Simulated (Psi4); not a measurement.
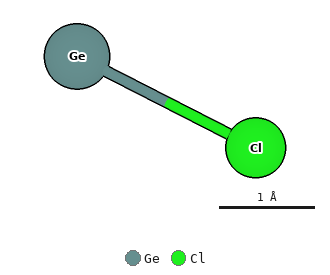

*The structure as given in the input (ball-and-stick view, seen at an oblique angle). Sticks mark near contacts.*

**Run report: GeCl, geometry relaxation (part 1 of 4)**

System: GeCl, multiplicity 2.
Method: PBE0/def2-TZVP, UKS, dispersion D4 (Psi4 1.11).

**The program's output**
```
Psi4 1.11 release

gradient() will perform analytic gradient computation.

   => Loading Basis Set <=

    Name: DEF2-TZVP
    Role: ORBITAL
    Keyword: BASIS

   => PBE0-D4(BJ,EEQ)ATM: Empirical Dispersion <=

        a1 =       0.400856
        a2 =       5.029288
       alp =      16.000000
        s6 =       1.000000
        s8 =       1.200655
        s9 =       1.000000
        ga =       3.000000
        gc =       2.000000
        wf =       6.000000

         ---------------------------------------------------------
                                   SCF
                              UKS Reference
                        1 Threads,   1525 MiB Core
         ---------------------------------------------------------

  ==> Geometry <==

    Molecular point group: c1
    Full point group: C_inf_v

    Geometry (in Angstrom), charge = 0, multiplicity = 2:

       Center              X                  Y                   Z               Mass
    ------------   -----------------  -----------------  -----------------  -----------------
         GE           0.000000000000    -0.000000000000    -0.709705310173    73.921177761000
         CL          -0.000000000000     0.000000000000     1.500256610313    34.968852682000

  Running in c1 symmetry.

  Rotational constants: A = ************  B =      0.14540  C =      0.14540 [cm^-1]
  Rotational constants: A = ************  B =   4358.98602  C =   4358.98602 [MHz]
  Nuclear repulsion =  130.261250176256027

  Charge       = 0
  Multiplicity = 2
  Electrons    = 49
  Nalpha       = 25
  Nbeta        = 24

  ==> Algorithm <==

  SCF Algorithm Type is DF.
  DIIS enabled.
  MOM disabled.
  Fractional occupation disabled.
  Guess Type is SAD.
  Energy threshold   = 1.00e-08
  Density threshold  = 1.00e-08
  Integral threshold = 1.00e-12

  ==> Primary Basis <==

  Basis Set: DEF2-TZVP
    Blend: DEF2-TZVP
    Number of shells: 29
    Number of basis functions: 85
    Number of Cartesian functions: 97
    Spherical Harmonics?: true
    Max angular momentum: 3

  ==> DFT Potential <==

   => LibXC <=

    Version 7.1.2

   => Composite Functional: PBE0-D4BJEEQATM <=

    PBE0-d4bjeeqatm Hyb-GGA Exchange-Correlation Functional

    Deriv               =              1
    GGA                 =           TRUE
    Meta                =          FALSE

    Exchange Hybrid     =           TRUE
    MP2 Hybrid          =          FALSE

   => Exchange Functionals <=

    0.7500   Perdew, Burke & Ernzerhof

   => Exact (HF) Exchange <=

    0.2500               HF

   => Correlation Functionals <=

    1.0000   Perdew, Burke & Ernzerhof

   => LibXC Density Thresholds  <==

    XC_HYB_GGA_XC_PBEH:  1.00E-15

   => Molecular Quadrature <=

    Radial Scheme          =       TREUTLER
    Pruning Scheme         =           NONE
    Nuclear Scheme         =       TREUTLER

    Blocking Scheme        =         OCTREE
    BS radius alpha        =              1
    Pruning alpha          =              1
    Radial Points          =             75
    Spherical Points       =            302
    Total Points           =          41366
    Total Blocks           =            389
    Max Points             =            256
    Max Functions          =             84
    Weights Tolerance      =       1.00E-15

   => Loading Basis Set <=

    Name: (DEF2-TZVP AUX)
    Role: JKFIT
    Keyword: DF_BASIS_SCF

  ==> Integral Setup <==

  DFHelper Memory: AOs need 0.024 GiB; user supplied 1.036 GiB.
  SCF_SUBTYPE=INCORE selected. In-core MEM_DF algorithm will be used.
  Using in-core AOs.

  ==> MemDFJK: Density-Fitted J/K Matrices <==

    J tasked:                   Yes
    K tasked:                   Yes
    wK tasked:                   No
    Memory [MiB]:              1060
    Algorithm:                 Core
    Schwarz Cutoff:           1E-12
    Mask sparsity (%):       1.8824
    Fitting Condition:        1E-10

   => Auxiliary Basis Set <=

  Basis Set: (DEF2-TZVP AUX)
    Blend: DEF2-UNIVERSAL-JKFIT
    Number of shells: 98
    Number of basis functions: 394
    Number of Cartesian functions: 526
    Spherical Harmonics?: true
    Max angular momentum: 5

  Cached 100.0% of DFT collocation blocks in 0.082 [GiB].

  Minimum eigenvalue in the overlap matrix is 1.0439149277E-02.
  Reciprocal condition number of the overlap matrix is 2.8567101382E-03.
    Using symmetric orthogonalization.

  ==> Pre-Iterations <==

  SCF Guess: Superposition of Atomic Densities via on-the-fly atomic UHF (no occupation information).

   -------------------------
    Irrep   Nso     Nmo
   -------------------------
     A         85      85
   -------------------------
    Total      85      85
   -------------------------

  ==> Iterations <==

                           Total Energy        Delta E     RMS |[F,P]|

   @DF-UKS iter SAD: -2533.16348810080626   -2.53316e+03   0.00000e+00
   @DF-UKS iter   1: -2535.28407464243946   -2.12059e+00   3.57602e-02 DIIS/ADIIS
   @DF-UKS iter   2: -2532.36981122011321    2.91426e+00   6.80920e-02 DIIS/ADIIS
   @DF-UKS iter   3: -2536.74232178275633   -4.37251e+00   7.03957e-03 DIIS/ADIIS
   @DF-UKS iter   4: -2536.79460131051701   -5.22795e-02   1.57763e-03 DIIS/ADIIS
   @DF-UKS iter   5: -2536.80512840308938   -1.05271e-02   4.26818e-04 DIIS/ADIIS
   @DF-UKS iter   6: -2536.80571139918766   -5.82996e-04   4.52677e-05 DIIS
   @DF-UKS iter   7: -2536.80572143100699   -1.00318e-05   1.02670e-05 DIIS
   @DF-UKS iter   8: -2536.80572192492582   -4.93919e-07   4.22208e-06 DIIS
   @DF-UKS iter   9: -2536.80572202256053   -9.76347e-08   9.04316e-07 DIIS
   @DF-UKS iter  10: -2536.80572202875692   -6.19639e-09   1.74094e-07 DIIS
   @DF-UKS iter  11: -2536.80572202920757   -4.50655e-10   4.96356e-08 DIIS
   @DF-UKS iter  12: -2536.80572202924213   -3.45608e-11   1.33737e-08 DIIS
   @DF-UKS iter  13: -2536.80572202924532   -3.18323e-12   2.13731e-09 DIIS
  Energy and wave function converged.

  ==> Post-Iterations <==

   Electrons on quadrature grid:
      Nalpha   =   25.0000003947 ; deviation = 3.947e-07
      Nbeta    =   24.0000005112 ; deviation = 5.112e-07
      Ntotal   =   49.0000009060 ; deviation = 9.060e-07

   @Spin Contamination Metric:   4.354289697E-03
   @S^2 Expected:                7.500000000E-01
   @S^2 Observed:                7.543542897E-01
   @S   Expected:                5.000000000E-01
   @S   Observed:                5.000000000E-01

    Orbital Energies [Eh]
    ---------------------

    Alpha Occupied:

       1A   -399.140326     2A   -101.695838     3A    -49.954876
       4A    -44.437237     5A    -44.435210     6A    -44.435061
       7A     -9.521622     8A     -7.252288     9A     -7.249682
      10A     -7.248831    11A     -6.321024    12A     -4.479743
      13A     -4.472834    14A     -4.471566    15A     -1.274355
      16A     -1.272383    17A     -1.270425    18A     -1.265524
      19A     -1.264769    20A     -0.832320    21A     -0.515160
      22A     -0.349661    23A     -0.346511    24A     -0.343131
      25A     -0.192447

    Alpha Virtual:

      26A     -0.117017    27A     -0.012278    28A      0.173595
      29A      0.176191    30A      0.192343    31A      0.194380
      32A      0.200756    33A      0.236489    34A      0.280371
      35A      0.307997    36A      0.311892    37A      0.379937
      38A      0.380971    39A      0.415822    40A      0.447998
      41A      0.448343    42A      0.545571    43A      0.546254
      44A      0.594612    45A      0.864667    46A      0.868132
      47A      0.884660    48A      0.886450    49A      0.956425
      50A      1.009019    51A      1.009939    52A      1.018173
      53A      1.021101    54A      1.053776    55A      1.171927
      56A      1.172876    57A      1.286582    58A      1.775933
      59A      1.776069    60A      1.867409    61A      1.869773
      62A      1.889180    63A      2.097663    64A      2.097665
      65A      2.119395    66A      2.119527    67A      2.229995
      68A      2.237708    69A      2.239616    70A      2.286336
      71A      2.289557    72A      2.533540    73A      2.592398
      74A      2.594414    75A      2.710070    76A      2.715216
      77A      2.721431    78A      3.703597    79A      3.711544
      80A      4.145795    81A      5.108299    82A     10.752470
      83A     10.754405    84A     10.985954    85A     24.859191

    Beta Occupied:

       1A   -399.139037     2A   -101.695394     3A    -49.954458
       4A    -44.436933     5A    -44.434735     6A    -44.432416
       7A     -9.521216     8A     -7.252264     9A     -7.249632
      10A     -7.246985    11A     -6.319178    12A     -4.479280
      13A     -4.472357    14A     -4.465285    15A     -1.273887
      16A     -1.272176    17A     -1.266486    18A     -1.260924
      19A     -1.260821    20A     -0.829208    21A     -0.489809
      22A     -0.346102    23A     -0.337813    24A     -0.330189

    Beta Virtual:

      25A     -0.104593    26A     -0.071440    27A     -0.000932
      28A      0.196219    29A      0.204935    30A      0.205003
      31A      0.215189    32A      0.221860    33A      0.244136
      34A      0.287750    35A      0.318096    36A      0.339045
      37A      0.381380    38A      0.391765    39A      0.422043
      40A      0.453125    41A      0.453550    42A      0.548228
      43A      0.559325    44A      0.599831    45A      0.890846
      46A      0.898238    47A      0.899396    48A      0.914653
      49A      0.967397    50A      1.042854    51A      1.046162
      52A      1.051276    53A      1.051393    54A      1.066120
      55A      1.177053    56A      1.201320    57A      1.300243
      58A      1.778305    59A      1.778372    60A      1.867124
      61A      1.872350    62A      1.890632    63A      2.100574
      64A      2.100576    65A      2.121923    66A      2.121951
      67A      2.231252    68A      2.237848    69A      2.244279
      70A      2.286854    71A      2.297805    72A      2.539028
      73A      2.612880    74A      2.612928    75A      2.713015
      76A      2.728874    77A      2.733869    78A      3.707618
      79A      3.732179    80A      4.150767    81A      5.114527
      82A     10.752529    83A     10.757027    84A     10.986218
      85A     24.859956

    Final Occupation by Irrep:
              A
    DOCC [    24 ]
    SOCC [     1 ]
    NA   [    25 ]
    NB   [    24 ]

  @DF-UKS Final Energy: -2536.80572202924532

   => Energetics <=

    Nuclear Repulsion Energy =            130.2612501762560271
    One-Electron Energy =               -3789.7908569341680050
    Two-Electron Energy =                1203.3598356551799498
    DFT Exchange-Correlation Energy =     -80.6347547105490747
    Empirical Dispersion Energy =          -0.0011962159644358
    VV10 Nonlocal Energy =                  0.0000000000000000
    Total Energy =                      -2536.8057220292453167

  UHF NO Occupations:
  HONO-2 :   23  A 1.9998569
  HONO-1 :   24  A 1.9982317
  HONO-0 :   25  A 1.0000000
  LUNO+0 :   26  A 0.0017683
  LUNO+1 :   27  A 0.0001431
  LUNO+2 :   28  A 0.0001193
  LUNO+3 :   29  A 0.0001095

Computation Completed

Properties will be evaluated at   0.000000,   0.000000,   0.000000 [a0]

Properties computed using the SCF density matrix

 Multipole Moments:

 ------------------------------------------------------------------------------------
     Multipole            Electronic (a.u.)      Nuclear  (a.u.)        Total (a.u.)
 ------------------------------------------------------------------------------------

 L = 1.  Multiply by 2.5417464519 to convert [e a0] to [Debye]
 Dipole X            :          0.0000000           -0.0000000            0.0000000
 Dipole Y            :          0.0000000            0.0000000            0.0000000
 Dipole Z            :         -6.0152916            5.2795026           -0.7357890
 Magnitude           :                                                    0.7357890

 ------------------------------------------------------------------------------------

	total time  =          7 seconds =       0.12 minutes

         ------------------------------------------------------------
                                   SCF GRAD
         ------------------------------------------------------------

  ==> Geometry <==

    Molecular point group: c1
    Full point group: C_inf_v

    Geometry (in Angstrom), charge = 0, multiplicity = 2:

       Center              X                  Y                   Z               Mass
    ------------   -----------------  -----------------  -----------------  -----------------
         GE           0.000000000000    -0.000000000000    -0.709705310173    73.921177761000
         CL          -0.000000000000     0.000000000000     1.500256610313    34.968852682000

  Nuclear repulsion =  130.261250176256027

  ==> Basis Set <==

  Basis Set: DEF2-TZVP
    Blend: DEF2-TZVP
    Number of shells: 29
    Number of basis functions: 85
    Number of Cartesian functions: 97
    Spherical Harmonics?: true
    Max angular momentum: 3

  ==> DFJKGrad: Density-Fitted SCF Gradients <==

    Gradient:                    1
    J tasked:                  Yes
    K tasked:                  Yes
    wK tasked:                  No
    Integrals threads:           1
    Memory [MiB]:             1144
    Schwarz Cutoff:          1E-12
    Fitting Condition:       1E-10

   => Auxiliary Basis Set <=

  Basis Set: (DEF2-TZVP AUX)
    Blend: DEF2-UNIVERSAL-JKFIT
    Number of shells: 98
    Number of basis functions: 394
    Number of Cartesian functions: 526
    Spherical Harmonics?: true
    Max angular momentum: 5

   => Molecular Quadrature <=

    Radial Scheme          =       TREUTLER
    Pruning Scheme         =           NONE
    Nuclear Scheme         =       TREUTLER

    Blocking Scheme        =         OCTREE
    BS radius alpha        =              1
    Pruning alpha          =              1
    Radial Points          =             75
    Spherical Points       =            302
    Total Points           =          41366
    Total Blocks           =            389
    Max Points             =            256
    Max Functions          =             84
    Weights Tolerance      =       1.00E-15

  -Total Gradient:
     Atom            X                  Y                   Z
    ------   -----------------  -----------------  -----------------
       1        0.000000000001    -0.000000000001    -0.009599078288
       2       -0.000000000000     0.000000000000     0.009533710599

	total time  =          1 seconds =       0.02 minutes

    			-----------------------------------------

    			 OPTKING 3.0: for geometry optimizations

    			        with contributions from

    			-----------------------------------------

	                            ===> Fragment 1 <==

	 Z (Atomic Numbers)          Masses                          Geom
	      32.000000            73.921178          0.00000000 -0.00000000 -1.34114867
	      17.000000            34.968853         -0.00000000  0.00000000  2.83507411

	 - Coordinate -           - BOHR/RAD -       - ANG/DEG -
	 R(1,2)           =         4.176223           2.209962

	        --- Internal Coordinate Step in ANG or DEG, aJ/ANG or AJ/DEG ---
	-------------------------------------------------------------------------------
	           Coordinate      Previous         Force          Change          New
	           ----------      --------        ------          ------        ------
	               R(1,2)       2.20996       -0.07881       -0.02728       2.18268
	-------------------------------------------------------------------------------

	                                 ==> Convergence Check <==

	Measures of convergence in internal coordinates in au.

	Criteria marked as inactive (o), active & met (*), and active & unmet ( ).

	----------------------------------------------------------------------------------------------~
	   Step    Total Energy     Delta E     Max Force     RMS Force      Max Disp      RMS Disp   ~
	----------------------------------------------------------------------------------------------~
	  Convergence Criteria     1.00e-06 *    3.00e-04 *             o    1.20e-03 *             o~
	----------------------------------------------------------------------------------------------~
	     1   -2536.80572203   -2.54e+03      9.57e-03      9.57e-03 o    5.16e-02      5.16e-02 o  ~
	----------------------------------------------------------------------------------------------

Next Geometry in Ang
	Fragment 1 (Ang)

	   Ge   0.0000000000  -0.0000000000  -0.6960637558
	   Cl  -0.0000000000   0.0000000000   1.4866150559

    Structure for next step:
    Molecular point group: c1
    Full point group: C_inf_v

    Geometry (in Angstrom), charge = 0, multiplicity = 2:

    GE           0.000000000000    -0.000000000000    -0.700943635603
    CL          -0.000000000000     0.000000000000     1.481735176130

gradient() will perform analytic gradient computation.

  ==> Geometry <==
```

The Psi4 run behind this (2 atoms in its input) needed 23 s on one thread of AMD EPYC 7R43 (Zen 3). The command was `psi4 -n 1 job.in job.out`. The host was shared with other jobs, which can slow a run.
